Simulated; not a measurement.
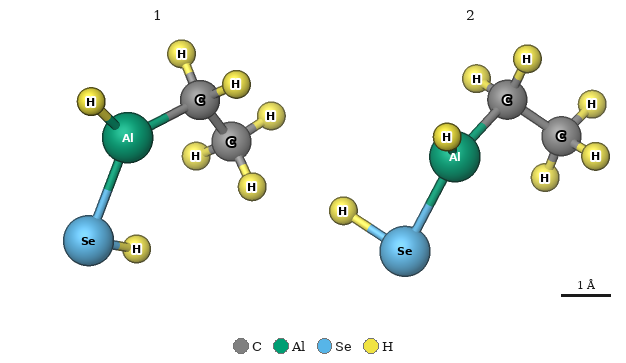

Two geometries of C$_{2}$H$_{7}$AlSe (coarse preliminary run), drawn at one scale. One is the start of a relaxation, the other its converged end. The picture is a ball-and-stick view, seen from a free direction.

Computed with RKS PBE-D4/def2-SVP. (force threshold 0.03 eV/Å; at most 200 steps)

Q: Which geometry has the lower energy?

A: Structure 1 is the relaxed one. The start comes from a force field. The atom that moves furthest after the best rigid fit is an H atom (2.35 Å). By element the largest moves are H 2.35 Å, Al 0.51 Å, Se 0.46 Å, C 0.45 Å. Near-neighbour distances that change, for instance: H–Se 1.585 → 1.487 Å, C–C 1.466 → 1.535 Å, C–H 1.166 → 1.111 Å, Al–H 1.640 → 1.598 Å. Among the angles between lasting bonds that change: C–C–Al 109.7° → 117.8°, C–Al–H 118.3° → 124.0°, H–C–H 108.6° → 104.1°. Among other motions, groups turn about Al–Se by about 85°, Al–C by about 55°. The energy falls by 14.3 kcal/mol in 29 accepted moves (31 points after the start). Largest force component: 2.3 eV/Å at the start, 0.024 eV/Å at the end. The line search rejected the trial steps at points 13, 16 of the run, counted from 0. The forces were under the threshold at step 11 (counted from 0), but the run went on from there.

A run of the calculation behind this (11 atoms in its input) took 42 s of wall time on 4 threads of Arm Neoverse V1. The command was `dft run in.yaml --threads 4 --pin off --events-out ev --progress --plain --max-ram 10444MiB`. The host was shared, so the time is rough. The program was a development build.
